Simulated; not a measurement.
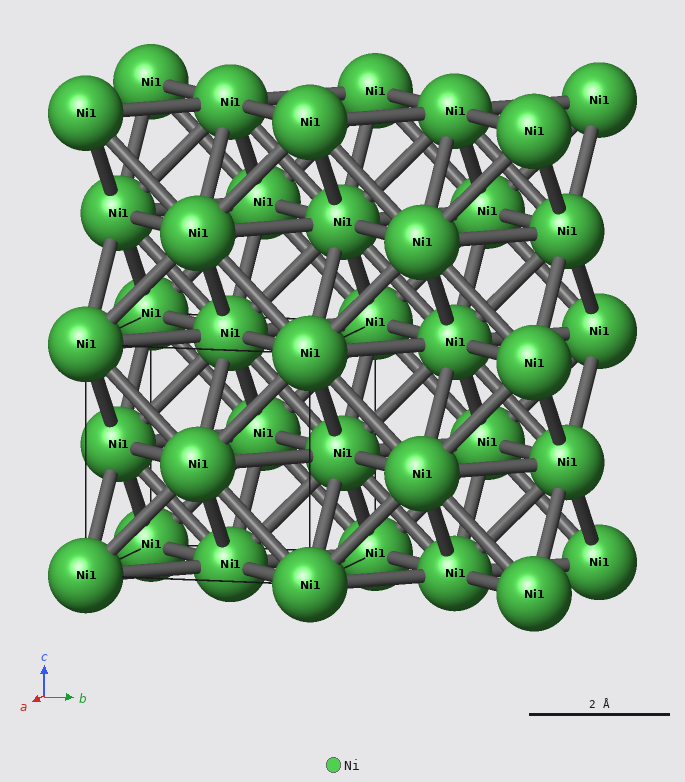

*The structure (ball-and-stick view of the cell 4 times as large as that of the calculation, set on its symmetry axes, repeated 1 × 2 × 2, seen slightly off an axis; atoms are numbered from 1 in the order of the input). An atom can appear more than once, as a periodic image.*

# Ni: single-point calculation

Ni (Fm-3m, 1 atom in the cell), computed with DFT, PBEsol, PAW with the program's default frozen-core files, scalar-relativistic, spin-polarised.

Its volume is 0.91 times that of the source entry. It belongs to a series of runs on one base structure; here: volume scaled by 0.907, to set the pressure. Figures and captions count atoms from 1; the log counts them from 0 in places.

### The program's output
```
Engine: dft, aarch64-unknown-linux-gnu
Pseudopotentials: kind: paw
Pseudopotential: Ni, paw, valence charge 18, recommended cutoff 420 eV (normal), Ni.paw
Functional definition: PBEsol
  exchange = pbesol_x
  correlation = pbesol_c
Crystal: 1 atoms, lattice volume = 9.420 Å³
Basis set: ecut = 420 eV, 169 PW (Γ), exchange–correlation on 32×32×32 points (8 copies of the dense FFT grid, shifted against one another)
Bands: 14, of which v1, the nominal top of the filled ones, is band 9 counted from 1 (8 counted from 0)
Symmetry: 48 space group operations
Space group: Fm-3m (ITA 225), of the structure as read, at distance tolerance 2.1e-5 Å
Magnetic group: BNS 225.116 (UNI 1618), of the structure as read, at distance tolerance 2.1e-5 Å
k-points: 256 of 8000
Non-local potential: Ni, projectors of the file, l = 0: 3, l = 1: 2, l = 2: 3, l = 3: 1
PAW form: soft (Blöchl's): semilocal exchange-correlation on the pseudo side does not see the compensation charge
PAW frozen core: Ni, regenerated for the run's functional, and the local potential with it (the file was generated under x = pbe(κ = 0.804, μ = 0.2195149727645171), c = pbe(β = 0.06672455060314922))
PAW one-centre angular grid: Ni, 590 points (default); XC on 64 Gauss nodes
Initial density: superposition of atomic densities (chi_scale 0.1, normalization cell)
Starting moments: Σ|m| = 1 μB on 1 of 1 site
Initial wavefunctions: pseudopotential atomic-orbital guess
Functional: x = pbesol(κ = 0.804, μ = 0.12345679012345678), c = pbesol(β = 0.046)
SCF iter   1: F=—  HF=-5804.182893 eV  |F-HF|=—  |Δ(HF+E_count)|=         —  Δρ=9.30e-2 (↑8.26e-2 ↓9.30e-2)  dr2=1.64e0  dr2_m=1.09e-2  M=0.841 μB ∫|m|=0.889 μB  β_m=0.30  ethr=3.10e-3  ⟨swp⟩=5.7  Hψ=37656  notcnv=0
Mixer restart at iter 1: flushing history
preconditioner: auto → none  [metal: Δε(μ)=0.005 eV  Ē_g=17.474 eV  σ=0.050 eV  W_gap=0.02  n_scr=0 (ndim 8)  ℏωp=38.3 eV  f_vac=0.000  D(μ)=1.24/eV (n_scr^D=14)]
SCF iter   2: F=—  HF=-5803.767048 eV  |F-HF|=—  |Δ(HF+E_count)|=   4.16e-1  Δρ=7.50e-2 (↑3.33e-2 ↓7.50e-2)  dr2=4.63e-1  dr2_m=6.02e-2  M=0.684 μB ∫|m|=0.734 μB  β_m=0.25  ethr=3.10e-3  ⟨swp⟩=3.2  Hψ=18037  notcnv=0  defer=185
SCF iter   3: F=—  HF=-5803.978343 eV  |F-HF|=—  |Δ(HF+E_count)|=   2.11e-1  Δρ=3.44e-2 (↑1.38e-2 ↓3.44e-2)  dr2=2.82e-2  dr2_m=3.96e-2  M=0.689 μB ∫|m|=0.742 μB  β_m=0.35  ethr=2.57e-3  ⟨swp⟩=2.5  Hψ=12424  notcnv=0  defer=185
SCF iter   4: F=—  HF=-5804.523777 eV  |F-HF|=—  |Δ(HF+E_count)|=   5.45e-1  Δρ=2.44e-2 (↑8.03e-3 ↓2.44e-2)  dr2=3.25e-2  dr2_m=1.18e-2  M=0.664 μB ∫|m|=0.721 μB  β_m=0.61  ethr=1.56e-4  ⟨swp⟩=2.8  Hψ=14907  notcnv=0  defer=211
SCF iter   5: F=—  HF=-5804.866196 eV  |F-HF|=—  |Δ(HF+E_count)|=   3.42e-1  Δρ=1.57e-2 (↑6.23e-3 ↓1.57e-2)  dr2=2.38e-2  dr2_m=2.60e-3  M=0.629 μB ∫|m|=0.694 μB  β_m=0.80  ethr=1.56e-4  ⟨swp⟩=2.8  Hψ=14266  notcnv=0  defer=213
SCF iter   6: F=—  HF=-5804.902690 eV  |F-HF|=—  |Δ(HF+E_count)|=   3.65e-2  Δρ=6.14e-3 (↑1.71e-3 ↓6.14e-3)  dr2=1.25e-3  dr2_m=1.25e-3  M=0.613 μB ∫|m|=0.681 μB  β_m=0.73  ethr=1.32e-4  ⟨swp⟩=2.3  Hψ=12262  notcnv=0  defer=218
SCF iter   7: F=—  HF=-5804.902460 eV  |F-HF|=—  |Δ(HF+E_count)|=   2.30e-4  Δρ=3.24e-3 (↑1.27e-3 ↓3.24e-3)  dr2=2.44e-4  dr2_m=4.26e-4  M=0.613 μB ∫|m|=0.681 μB  β_m=0.43  ethr=6.96e-6  ⟨swp⟩=1.0  Hψ=8305  notcnv=0  defer=218
SCF iter   8: F=—  HF=-5804.902405 eV  |F-HF|=—  |Δ(HF+E_count)|=   5.55e-5  Δρ=1.74e-4 (↑6.25e-5 ↓1.74e-4)  dr2=2.65e-6  dr2_m=4.73e-7  M=0.613 μB ∫|m|=0.681 μB  β_m=0.71  ethr=1.36e-6  ⟨swp⟩=1.8  Hψ=8531  notcnv=0  defer=218
SCF iter   9: F=—  HF=-5804.902423 eV  |F-HF|=—  |Δ(HF+E_count)|=   1.87e-5  Δρ=1.59e-4 (↑7.12e-5 ↓1.59e-4)  dr2=2.79e-6  dr2_m=2.16e-7  M=0.613 μB ∫|m|=0.681 μB  β_m=0.85  ethr=1.47e-8  ⟨swp⟩=2.5  Hψ=10887  notcnv=0  defer=218
SCF iter  10: F=—  HF=-5804.902427 eV  |F-HF|=—  |Δ(HF+E_count)|=   3.32e-6  Δρ=1.32e-5 (↑5.99e-6 ↓1.32e-5)  dr2=4.52e-9  dr2_m=7.54e-9  M=0.613 μB ∫|m|=0.680 μB  β_m=0.89  ethr=1.47e-8  ⟨swp⟩=2.1  Hψ=9650  notcnv=0  defer=218
SCF iter  11: F=-5804.902427 eV  HF=-5804.902427 eV  |F-HF|=3.02e-9  |Δ(HF+E_count)|=  5.88e-10  Δρ=7.20e-6 (↑2.55e-6 ↓7.20e-6)  dr2=5.22e-9  dr2_m=6.13e-10  M=0.613 μB ∫|m|=0.680 μB  ethr=2.51e-11  ⟨swp⟩=3.8  Hψ=28032  notcnv=0
SCF 1 converged in 11 iterations: F = -5804.902427 eV  dr2 = 5.22e-9
  greatest PAW one-centre occupation: 1.001 electrons in one spin orbital (limit 2), on the Ni atom at site 0 (counted from 0), in its partial waves of l = 1
```

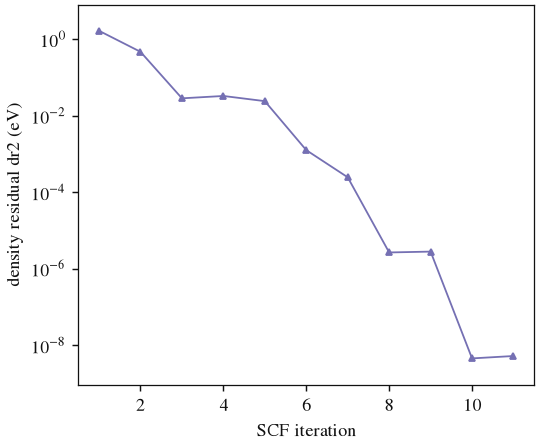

*Convergence of the self-consistent field: density residual dr2 against the SCF iteration.*

The residual falls almost steadily, with no more than small rises.

```
SCF converged after 11 iterations
Magnetization: 0.6125 μB (9.3063 up, 8.6937 down)
Absolute magnetization: 0.6813 μB (∫|ρ↑−ρ↓|, with the PAW one-centre terms)
Spin contamination: 0.0044 ħ² per cell (⟨S²⟩ above its minimum at these occupations)
Per-site moments (μB) at R_I (Å): [(0.6427505541020841, 0.9778618370671971)]
Free energy (F): -5804.902427 eV
Harris-Foulkes:  -5804.902427 eV  (|F-HF|=3.02e-9)
Internal energy: -5804.890244 eV  (E = F + TS)
E sigma→0 (E₀):  -5804.896335 eV
Entropy (-TS):   -0.012183 eV (-12.183 meV/atom)
Fermi energy:    21.536589 eV
--- Per-component energies (eV) ---
  E_band       = -228.699490
  E_kinetic    = 285.592301
  E_local      = -3194.736900  (includes V_loc(G=0)·N_el)
  E_nonlocal   = 635.180103
  E_hartree    = 1338.532540
  E_xc         = -86.041055
  E_vxc        = -111.406315  (∫ρ·V_xc dr)
  E_paw        = -1593.366260  (= ΣΔE_a)
  E_vpaw       = -520.388938  (= ΣTr[D̂ρ^β])
  E_aug_tail   = 0.000490  (compensation charges beyond the density's cutoff)
  E_ewald      = -3190.248752
  E_core_change = 0.197289  (= ΣΔE_core)
  E_smearing   = -0.012183  (= −TS)
  E_closure    = 0.000000  (closes the sum)
  Σ components = -5804.902427   (vs F -5804.902427, Δ=0.00e0)
--- Forces (eV/Å), atoms counted from 1 ---
  atom   1  Ni    -0.00000000     0.00000000     0.00000000
  max |Σ_I F_I| component: 1.15e-31 eV/Å
--- Stress (GPa, compression-positive) ---
       28.559733      -0.000000       0.000000
        0.000000      28.559733      -0.000000
        0.000000       0.000000      28.559733
  P = ⅓ Tr σ = 28.5597 GPa (285.597 kbar)
--- Band table (eV; the first three rows and the last of 512) ---
  k-point 0 ↑: bands = ["-82.0920", "-42.4092", "-42.4092", "-42.4092", "11.3101", "18.6798", "18.6798", "18.6798", "20.1266", "20.1266", "46.1306", "51.2304", "51.2304", "51.2304"]
  k-point 1 ↑: bands = ["-82.0904", "-42.4185", "-42.4105", "-42.4105", "11.4195", "18.6465", "18.7075", "18.7075", "20.1140", "20.1140", "45.9185", "49.7409", "50.9982", "50.9982"]
  k-point 2 ↑: bands = ["-82.0858", "-42.4453", "-42.4142", "-42.4142", "11.7432", "18.5546", "18.7823", "18.7823", "20.0845", "20.0845", "44.8367", "48.0566", "50.5135", "50.5135"]
  k-point 255 ↓: bands = ["-81.1986", "-41.8730", "-41.8730", "-41.7654", "17.3068", "18.4212", "18.4212", "20.6058", "21.9965", "30.2719", "30.2719", "32.6666", "34.3220", "54.0182"]
```

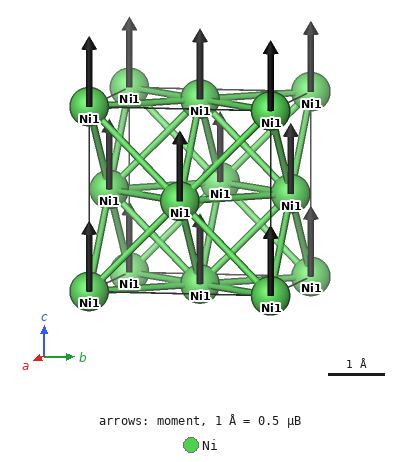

*Magnetic moments of the sites as black arrows (ball-and-stick view of the cell 4 times as large as that of the calculation, set on its symmetry axes, seen slightly off an axis; atoms are numbered from 1 in the order of the input); small moments hardly show. The run is collinear, so the axis drawn is arbitrary.*

Site moments: Ni1 (0.64 μB). They are counted near the atoms and needn't add up to the moment of the cell.

This output came from the following input.

### Input file
```yaml
crystal:
  lattice:
    - [0.0, 1.6762490571, 1.6762490571]
    - [1.6762490571, 0.0, 1.6762490571]
    - [1.6762490571, 1.6762490571, 0.0]
  atoms:
    - { symbol: Ni, position: [0.0, 0.0, 0.0], spin: 1.0 }
magnetization:
  spin_polarized: true
kpoints:
  mp_grid: { grid: [20, 20, 20] }
scf:
  occupations: { method: fermi_dirac, width: 0.05 }
hamiltonian:
  xc: pbesol
  pseudopotentials: { kind: paw }
output:
  forces: true
  stress: true
  eigenvalues: true
```

Launched with:
```bash
dft run input.yaml --threads 2 --pin off --max-ram 7168MiB --backend cpu --events-out ev --progress --plain --runs-dir out
```

### Summary

```json
{"quantity": "outcome", "value": "converged"}
{"quantity": "space group (tolerance 0.01 Å)", "value": "Fm-3m (225)"}
{"quantity": "electrons treated", "value": "18"}
{"quantity": "free energy", "value": "−5804.9024 eV"}
{"quantity": "Fermi energy", "value": "21.537 eV"}
{"quantity": "net moment of the cell", "value": "0.61 μB"}
{"quantity": "integrated absolute moment", "value": "0.68 μB"}
{"quantity": "pressure", "value": "28.56 GPa"}
{"quantity": "largest force (length of the vector)", "value": "under 0.001 eV/Å"}
{"quantity": "hardware", "value": "2 threads of Arm Neoverse V2, 24 GiB of memory available, shared host"}
{"quantity": "wall time", "value": "3 s (CPU time 5.6 s)"}
{"quantity": "peak memory", "value": "0.32 GiB"}
```

### Remarks

The cell is under a pressure of 29 GPa at this level, so it is not at its equilibrium volume.
